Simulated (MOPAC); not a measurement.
# singlet [C4H8CuN4]+ at PM7 (COSMO toluene)

Wanted: a geometry optimisation of singlet [C4H8CuN4]+. 

The calculation is run with MOPAC 23.2.5.

8 further runs of the same task are left out: 4 that didn't finish, 4 set aside as unsound or not needed.

## 1. The system as given

[C4H8CuN4]+: 17 atoms, total charge +1, spin state singlet. SMILES of the parent species: `C1C=[NH]->[Cu+2]2(<-[NH]=1)<-[NH]=CC=[NH]->2`. The shape comes from GFN2-xTB, which is rough for such elements, and wasn't checked as a minimum. This is one conformer, not always the lowest. That shape belongs to the parent species and isn't relaxed for this state. The run starts from this shape.

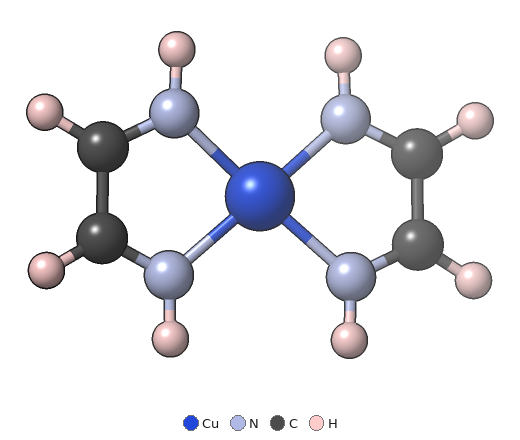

The structure, seen from a chosen angle (copper blue, nitrogen light blue, carbon dark grey, hydrogen pink).

## 2. A geometry optimisation at PM7 (COSMO toluene)

Contents of mol.xyz:

```xyz
17
C4H8CuN4
Cu     0.001180    -0.001080    -0.001660
N      1.937730     0.119860     0.160520
C      2.342520     1.317490     0.005130
C      1.310680     2.345150    -0.032310
N      0.114180     1.934120    -0.176390
H      2.636210    -0.622810     0.178440
H      3.389380     1.592790    -0.095790
H      1.581770     3.394000     0.061050
H     -0.632280     2.628980    -0.193230
N     -1.931010    -0.120360     0.200940
C     -2.341570    -1.315830     0.047210
C     -1.312510    -2.345220    -0.020120
N     -0.118300    -1.935930    -0.187130
H     -2.626370     0.624460     0.241010
H     -3.391520    -1.588980    -0.029990
H     -1.585150    -3.393910     0.069230
H      0.625050    -2.632740    -0.226920
```

Contents of job.mop:

```
CYCLES=200 CHARGE=1 BFGS GNORM=0.05 EPS=2.37 PM7 AUX(PRECISION=6) THREADS=1
C4H8CuN4

Cu  0.00118 1 -0.00108 1 -0.00166 1
N   1.93773 1  0.11986 1  0.16052 1
C   2.34252 1  1.31749 1  0.00513 1
C   1.31068 1  2.34515 1 -0.03231 1
N   0.11418 1  1.93412 1 -0.17639 1
H   2.63621 1 -0.62281 1  0.17844 1
H   3.38938 1  1.59279 1 -0.09579 1
H   1.58177 1  3.39400 1  0.06105 1
H  -0.63228 1  2.62898 1 -0.19323 1
N  -1.93101 1 -0.12036 1  0.20094 1
C  -2.34157 1 -1.31583 1  0.04721 1
C  -1.31251 1 -2.34522 1 -0.02012 1
N  -0.11830 1 -1.93593 1 -0.18713 1
H  -2.62637 1  0.62446 1  0.24101 1
H  -3.39152 1 -1.58898 1 -0.02999 1
H  -1.58515 1 -3.39391 1  0.06923 1
H   0.62505 1 -2.63274 1 -0.22692 1
```

On the command line:

```console
$ obabel mol.xyz -omop -xk "CYCLES=200 CHARGE=1 BFGS GNORM=0.05 EPS=2.37 PM7 AUX(PRECISION=6) THREADS=1" -O job.mop
$ mopac job.mop
```

job.out:

```text
MOPAC v23.2.5
PM7 CALCULATION RESULTS
[...]
 *  GNORM      - EXIT WHEN GRADIENT NORM DROPS BELOW 0.050
[...]
           Empirical Formula: C4 H8 N4 Cu  =    17 atoms
      MOLECULAR POINT GROUP   :   D2
[...]
 CYCLE:     1 TIME:   0.043 TIME LEFT:  2.00D  GRAD.:    76.281 HEAT:  184.1607
[...]
 CYCLE:    41 TIME:   0.090 TIME LEFT:  2.00D  GRAD.:     2.650 HEAT:  177.8247
[...]
     SCF FIELD WAS ACHIEVED
[...]
          FINAL HEAT OF FORMATION =        177.82469 KCAL/MOL =     744.01850 KJ/MOL
          VAN DER WAALS AREA      =        171.15 SQUARE ANGSTROMS
          DIELECTRIC ENERGY       =         -1.02940 EV
          COSMO AREA              =        171.15 SQUARE ANGSTROMS
          COSMO VOLUME            =        161.94 CUBIC ANGSTROMS
          GRADIENT NORM           =          2.41832          =       0.58653 PER ATOM
          IONIZATION POTENTIAL    =          8.727783 EV
          HOMO LUMO ENERGIES (EV) =         -8.728 -2.534
          NO. OF FILLED LEVELS    =         27
          MOLECULAR WEIGHT        =        175.6800         POINT GROUP:  D2
[...]
                             CARTESIAN COORDINATES
   1   Cu       -0.001425610    -0.003145914    -0.051355564
   2    N        2.071819112     0.186462910     0.106663417
   3    C        2.457747556     1.409609099     0.054935194
   4    C        1.395617150     2.467018945    -0.075351812
   5    N        0.175858443     2.075890127    -0.150276790
   6    H        2.731858443    -0.571725138     0.196186901
   7    H        3.491670021     1.779235423     0.095871221
   8    H        1.758949170     3.504111945    -0.095700051
   9    H       -0.584985902     2.733275848    -0.237764094
  10    N       -2.071377470    -0.191519237     0.165470656
  11    C       -2.457203315    -1.414914949     0.111719077
  12    C       -1.401207809    -2.470800869    -0.066056984
  13    N       -0.183629130    -2.080693309    -0.179841048
[...]
              NET ATOMIC CHARGES AND DIPOLE CONTRIBUTIONS
  ATOM NO.   TYPE          CHARGE      No. of ELECS.   s-Pop       p-Pop       d-Pop
    1         Cu           0.622454       10.3775     0.32467     0.05449     9.99839
    2          N          -0.436775        5.4368     1.66425     3.77253
    3          C           0.075565        3.9244     1.11216     2.81228
    4          C           0.075254        3.9247     1.11205     2.81270
    5          N          -0.436938        5.4369     1.66420     3.77274
    6          H           0.291364        0.7086     0.70864
    7          H           0.164514        0.8355     0.83549
    8          H           0.164490        0.8355     0.83551
    9          H           0.291538        0.7085     0.70846
   10          N          -0.437170        5.4372     1.66447     3.77270
   11          C           0.075419        3.9246     1.11197     2.81261
   12          C           0.075431        3.9246     1.11187     2.81270
[...]
 DIPOLE           X         Y         Z       TOTAL
 POINT-CHG.     0.005     0.003     0.073     0.074
 HYBRID        -0.005    -0.003     0.023     0.023
 SUM            0.000     0.000     0.096     0.096
[...]
 * JOB ENDED NORMALLY *
[...]
```

Run time: 1.6 s. Hardware: 1 thread of Arm Neoverse N1, shared host.

The path in brief:

| step | energy from the first frame kept (eV) | largest force (eV/Å) |
| --- | --- | --- |
| 0 | 0.0000 | 1.5076 |
| 2 | -0.0802 | 1.1295 |
| 4 | -0.1321 | 0.9081 |
| 6 | -0.1599 | 0.6003 |
| 8 | -0.1835 | 0.3147 |
| 10 | -0.2056 | 0.3602 |
| 12 | -0.2244 | 0.4024 |
| 14 | -0.2327 | 0.2638 |
| 16 | -0.2485 | 0.5501 |
| 18 | -0.2485 | 0.2752 |
| 20 | -0.2552 | 0.4203 |
| 22 | -0.2606 | 0.3890 |
| 24 | -0.2642 | 0.2780 |
| 26 | -0.2658 | 0.3278 |
| 28 | -0.2685 | 0.0799 |
| 30 | -0.2720 | 0.1081 |
| 32 | -0.2736 | 0.0559 |
| 34 | -0.2744 | 0.1325 |
| 36 | -0.2745 | 0.1210 |
| 38 | -0.2747 | 0.0488 |
| 40 | -0.2748 | 0.0617 |

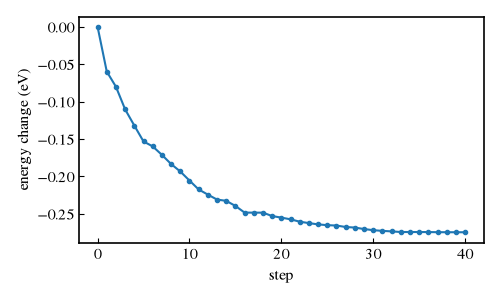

Energy along the run.

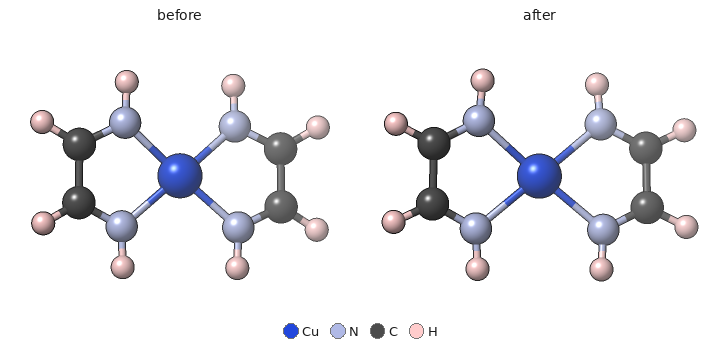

Before and after, at one scale.

After the run. Some bond lengths: Cu1–N2 2.088 Å, N2–C3 1.284 Å, C3–C4 1.504 Å, Cu1–N5 2.089 Å, C4–N5 1.283 Å, Cu1–N10 2.090 Å, N10–C11 1.284 Å, C11–C12 1.504 Å, Cu1–N13 2.089 Å, C12–N13 1.284 Å, N2–H6 1.009 Å, C3–H7 1.099 Å, C4–H8 1.099 Å, N5–H9 1.009 Å, N10–H14 1.009 Å, C11–H15 1.098 Å. Some angles: Cu1–N2–C3 112.5°, N2–Cu1–N5 80.1°, N2–Cu1–N10 169.7°, N2–Cu1–N13 100.5°, N5–Cu1–N10 100.3°, N5–Cu1–N13 173.8°, N10–Cu1–N13 80.2°, N2–C3–C4 117.5°, C3–C4–N5 117.5°, Cu1–N5–C4 112.4°.

## 3. Summary of results

At PM7 (COSMO toluene):

| quantity | value |
| --- | --- |
| HOMO energy | -8.73 eV |
| LUMO energy | -2.53 eV |
| HOMO–LUMO gap | 6.19 eV |
| heat of formation | 177.8 kcal/mol |

In words: At the final geometry: Some bond lengths: Cu1–N2 2.088 Å, N2–C3 1.284 Å, C3–C4 1.504 Å, Cu1–N5 2.089 Å, C4–N5 1.283 Å, Cu1–N10 2.090 Å, N10–C11 1.284 Å, C11–C12 1.504 Å, Cu1–N13 2.089 Å, C12–N13 1.284 Å, N2–H6 1.009 Å, C3–H7 1.099 Å, C4–H8 1.099 Å, N5–H9 1.009 Å, N10–H14 1.009 Å, C11–H15 1.098 Å. Some angles: Cu1–N2–C3 112.5°, N2–Cu1–N5 80.1°, N2–Cu1–N10 169.7°, N2–Cu1–N13 100.5°, N5–Cu1–N10 100.3°, N5–Cu1–N13 173.8°, N10–Cu1–N13 80.2°, N2–C3–C4 117.5°, C3–C4–N5 117.5°, Cu1–N5–C4 112.4°. The optimisation stopped short of its gradient threshold. The optimisation took 40 steps and changed the energy by -0.275 eV.
